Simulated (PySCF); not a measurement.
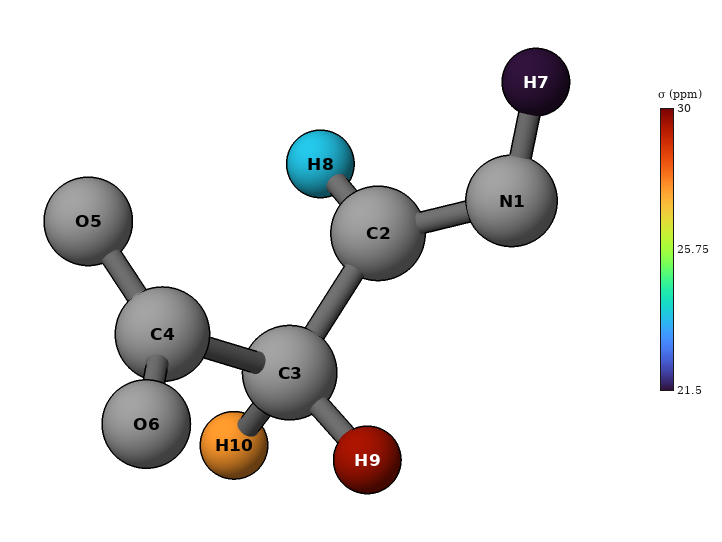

Atoms are coloured by their isotropic NMR shieldings (H only, the others grey). The species has charge −1 and is a spin singlet. Geometry: a frame of a GFN2-xTB molecular-dynamics simulation, not a minimum. Level of theory: GIAO PBE0/pcSseg-1 NMR shielding, non-relativistic, gas phase (PySCF 2.14.0).

Give the isotropic NMR shieldings of the H atoms atom by atom.

```
atom  σ (ppm)
  H7    21.50
  H8    23.74
  H9    29.52
 H10    27.60
```

Run time: the PBE0/pcSseg-1 NMR shielding run behind this (10 atoms in its input) needed 30 s (wall time) on one thread (processor not recorded).
